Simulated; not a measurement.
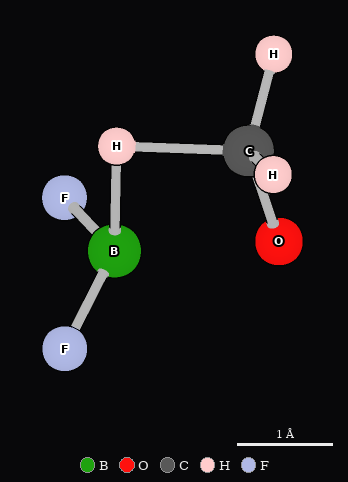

Starting structure of CH₃BF₂O. Style: ball-and-stick. Shown from a free direction.

The reaction that was planned forms B1–H4 and breaks B1–O2, C3–H4 (atoms numbered from 1 in input order).

The calculation used RKS PBE0-D4/def2-SVP.

The input:
```yaml
crystal:
  periodic: [false, false, false]
  atoms:
    - {symbol: B, position_ang: [-0.613500, -0.193900, 0.837100]}
    - {symbol: O, position_ang: [0.729500, -1.004600, 0.090800]}
    - {symbol: C, position_ang: [0.631000, 0.064400, -0.741000]}
    - {symbol: H, position_ang: [-0.431900, 0.828900, -0.272100]}
    - {symbol: F, position_ang: [-0.321800, 0.452300, 1.936400]}
    - {symbol: F, position_ang: [-1.780700, -0.734400, 0.597300]}
    - {symbol: H, position_ang: [1.469100, 0.763600, -0.688700]}
    - {symbol: H, position_ang: [0.318200, -0.176400, -1.759900]}
basis:
  gaussian: {orbitals: def2-SVP}
hamiltonian: {xc: pbe0, dispersion: d4}
relax: {f_tol: 0.08, max_steps: 120, escape_saddle: false, constraints: [{distance: [0, 3]}, {distance: [0, 1]}, {distance: [2, 3]}]}
```

**What does the optimiser find from here?**

The optimiser took 5 steps. The largest moves after the best rigid fit, 0.056 Å, are those of C3 and H8. Largest moves by element: H 0.056 Å, C 0.055 Å, O 0.048 Å, B 0.038 Å, F 0.033 Å. Among the contacts that change: C3–H7 1.093 → 1.109 Å, O2–C3 1.358 → 1.345 Å, B1–F5 1.308 → 1.318 Å. Bond angles that change, for instance: H4–C3–H7 102.6° → 97.3°, O2–C3–H4 106.4° → 110.9°, O2–C3–H7 114.8° → 117.4°. The run took of the order of 19 core-seconds on a shared host.

Final geometry:

```xyz
8

B    -0.5887   -0.1927    0.8083
O     0.7516   -1.0450    0.1048
C     0.6299    0.0234   -0.7036
H    -0.4180    0.8404   -0.2931
F    -0.3057    0.4664    1.9142
F    -1.7701   -0.7254    0.5676
H     1.4302    0.7894   -0.6615
H     0.2707   -0.1567   -1.7369
```

After the run, drawn alike:

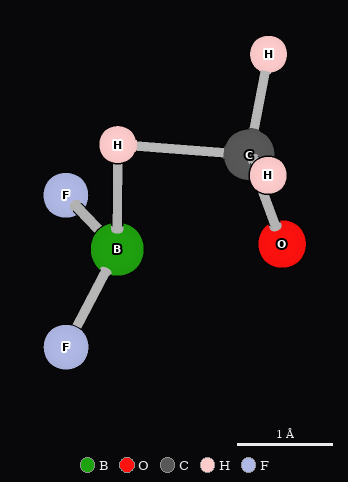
